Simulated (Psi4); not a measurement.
# UBLYP/def2-SVPD run of C2H3F2 (SMILES [CH2]C(F)F)

Aim: the vertical doublet–quartet gap of C2H3F2 at UBLYP/def2-SVPD, from 2 runs. 

Program for the calculation: Psi4 1.11.

3 further runs of the same task are left out: 3 set aside as unsound or not needed.

**1. The structure to begin with**

C2H3F2: 7 atoms, total charge 0, spin state doublet. SMILES: `[CH2]C(F)F`. The coordinates come from a PBE0-D4/def2-TZVP relaxation. This is one conformer, not always the lowest.

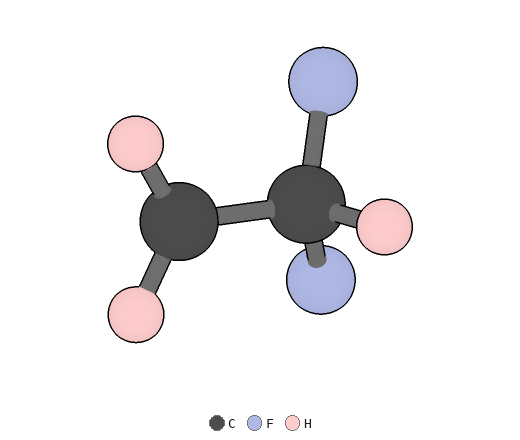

The structure, seen from a chosen angle (carbon dark grey, fluorine light blue, hydrogen pink).

**2. Energy and gradient at UBLYP/def2-SVPD**

calc.in

```
memory 1600 mb

molecule mol {
  0 2
  C     -0.468000     0.743100    -0.025100
  C      0.348800    -0.483100    -0.009500
  F      0.499900    -0.944400     1.262800
  F     -0.245800    -1.466400    -0.738900
  H     -1.057400     0.978000    -0.899700
  H     -0.376000     1.451700     0.785400
  H      1.359700    -0.346900    -0.420900
  symmetry c1
  no_reorient
  no_com
}

set reference uks
set puream true
set e_convergence 1e-09
set d_convergence 1e-08
set scf_type pk
set dft_radial_points 99
set dft_spherical_points 590
set maxiter 100

energy_value, wavefunction = gradient("blyp/def2-SVPD", return_wfn=True)
oeprop(wavefunction, "MULLIKEN_CHARGES", "WIBERG_LOWDIN_INDICES", "QUADRUPOLE", title="BLYP")
```

Started as:

```console
$ psi4 -n 1 calc.in calc.out
```

calc.out:

```text
[...]
  Running in c1 symmetry.
[...]
  Nuclear repulsion =  124.039882092912094
[...]
  Multiplicity = 2
[...]
  Nalpha       = 17
  Nbeta        = 16
[...]
    Number of basis functions: 110
[...]
   @UKS iter   1:  -277.19830840478102   -1.45315e-01   5.61131e-03 DIIS/ADIIS
[...]
   @UKS iter  13:  -277.38846539847418   -1.25056e-12   2.06247e-09 DIIS
[...]
   @S^2 Observed:                7.528533701E-01
[...]
  @UKS Final Energy:  -277.38846539847418
   => Energetics <=
    Nuclear Repulsion Energy =            124.0398820929120944
    One-Electron Energy =                -628.3333403427756139
    Two-Electron Energy =                 259.6564971925838563
    DFT Exchange-Correlation Energy =     -32.7515043411944831
    Empirical Dispersion Energy =           0.0000000000000000
    VV10 Nonlocal Energy =                  0.0000000000000000
    Total Energy =                       -277.3884653984741817
[...]
  -Total Gradient:
     Atom            X                  Y                   Z
    ------   -----------------  -----------------  -----------------
       1        0.000559646313    -0.001859189686     0.000331571569
       2       -0.001573586214    -0.013360425562     0.004237493402
       3       -0.004184276733     0.007963783695    -0.023329399707
       4        0.009851849585     0.017755559399     0.014392861019
       5        0.005944044937    -0.002461260868     0.007979905704
       6       -0.000400457631    -0.006878080110    -0.007659620737
       7       -0.010190963662    -0.001146178565     0.004041573215
[...]
 Multipole Moments:
 ------------------------------------------------------------------------------------
     Multipole            Electronic (a.u.)      Nuclear  (a.u.)        Total (a.u.)
 ------------------------------------------------------------------------------------
 L = 1.  Multiply by 2.5417464519 to convert [e a0] to [Debye]
 Dipole X            :         -2.6754738            2.8308097            0.1553360
 Dipole Y            :         34.9374368          -34.1178714            0.8195654
 Dipole Z            :         -7.7806482            7.5065591           -0.2740891
 Magnitude           :                                                    0.8780328
 L = 2.  Multiply by 1.3450342976 to convert [e a0^2] to [Debye ang]
 Quadrupole XX       :        -44.9088918           28.3729183          -16.5359734
 Quadrupole XY       :         21.3486947          -21.9773785           -0.6286838
[...]
```

Run time: 48 s. Hardware: 1 thread of Intel Xeon Platinum 8375C at 2.90GHz (Ice Lake), shared host; peak memory 0.54 GiB.

**3. The quartet: the energy at UBLYP/def2-SVPD**

calc.py

```python
import psi4

psi4.set_memory('1600 MB')
psi4.set_num_threads(1)
psi4.set_output_file('output.dat', False)

geom = psi4.geometry("""
0 4
C     -0.468000     0.743100    -0.025100
C      0.348800    -0.483100    -0.009500
F      0.499900    -0.944400     1.262800
F     -0.245800    -1.466400    -0.738900
H     -1.057400     0.978000    -0.899700
H     -0.376000     1.451700     0.785400
H      1.359700    -0.346900    -0.420900
symmetry c1
""")

psi4.set_options({
    'reference': 'uks',
    'puream': True,
    'e_convergence': 1e-09,
    'd_convergence': 1e-08,
    'scf_type': 'pk',
    'dft_radial_points': 99,
    'dft_spherical_points': 590,
    'maxiter': 100,
})

result, w = psi4.energy('blyp/def2-SVPD', return_wfn=True)
psi4.oeprop(w, 'WIBERG_LOWDIN_INDICES', 'QUADRUPOLE', 'MAYER_INDICES')
print('E =', round(result, 9))
```

Started as:

```console
$ python calc.py
```

output.dat:

```text
[...]
  Running in c1 symmetry.
[...]
  Nuclear repulsion =  124.039882092912094
[...]
  Multiplicity = 4
[...]
  Nalpha       = 18
  Nbeta        = 15
[...]
    Number of basis functions: 110
[...]
   @UKS iter   1:  -276.81869935658870    2.34294e-01   5.65163e-03 DIIS/ADIIS
[...]
   @UKS iter  20:  -277.06249503885579   -4.54747e-13   2.82211e-09 DIIS
[...]
   @S^2 Observed:                3.753885056E+00
[...]
    Orbital Energies [Eh]
    ---------------------
    Alpha Occupied:
       1A    -24.444201     2A    -24.444153     3A    -10.179318
       4A    -10.039016     5A     -1.249102     6A     -1.192288
       7A     -0.789118     8A     -0.670571     9A     -0.603301
      10A     -0.599228    11A     -0.545344    12A     -0.496913
      13A     -0.466511    14A     -0.462786    15A     -0.437455
      16A     -0.419989    17A     -0.278096    18A     -0.034982
    Alpha Virtual:
      19A     -0.026290    20A     -0.007269    21A      0.015356
      22A      0.035391    23A      0.053084    24A      0.066791
      25A      0.082054    26A      0.085592    27A      0.107757
[...]
  @UKS Final Energy:  -277.06249503885579
   => Energetics <=
    Nuclear Repulsion Energy =            124.0398820929120944
    One-Electron Energy =                -625.1338416131800386
    Two-Electron Energy =                 256.5685529251364301
    DFT Exchange-Correlation Energy =     -32.5370884437242722
    Empirical Dispersion Energy =           0.0000000000000000
    VV10 Nonlocal Energy =                  0.0000000000000000
    Total Energy =                       -277.0624950388557863
[...]
 Multipole Moments:
 ------------------------------------------------------------------------------------
     Multipole            Electronic (a.u.)      Nuclear  (a.u.)        Total (a.u.)
 ------------------------------------------------------------------------------------
 L = 1.  Multiply by 2.5417464519 to convert [e a0] to [Debye]
 Dipole X            :         -0.5606169           -0.3561051           -0.9167220
 Dipole Y            :         -4.3961533            4.8045733            0.4084200
 Dipole Z            :          1.6280398           -1.1240720            0.5039678
 Magnitude           :                                                    1.1230181
 L = 2.  Multiply by 1.3450342976 to convert [e a0^2] to [Debye ang]
 Quadrupole XX       :        -50.4266466           28.1339283          -22.2927183
 Quadrupole XY       :         17.5449682          -19.1025218           -1.5575537
[...]
```

On the terminal:

```text
E = -277.062495039
```

Wall time 59 s (1 thread of Intel Xeon Platinum 8375C at 2.90GHz (Ice Lake), shared host); peak memory 0.54 GiB.

**4. What came out**

Level: UBLYP/def2-SVPD.

```
                                        quantity          value
                           doublet: total energy  -277.38847 Eh
                          doublet: dipole moment         2.23 D
     doublet: HOMO energy (highest over α and β)       -5.85 eV
      doublet: LUMO energy (lowest over α and β)       -3.77 eV
                                   doublet: ⟨S²⟩          0.753
               doublet: largest force on an atom     1.286 eV/Å
                           quartet: total energy  -277.06250 Eh
                          quartet: dipole moment         2.85 D
     quartet: HOMO energy (highest over α and β)       -0.95 eV
                                   quartet: ⟨S²⟩          3.754
vertical energy of the quartet above the doublet       8.870 eV
```

What this shows: At this shape the quartet lies 8.87 eV (856 kJ/mol) above the doublet. The largest force (doublet) is 1.29 eV/Å: the shape isn't a stationary point for this species at this level.
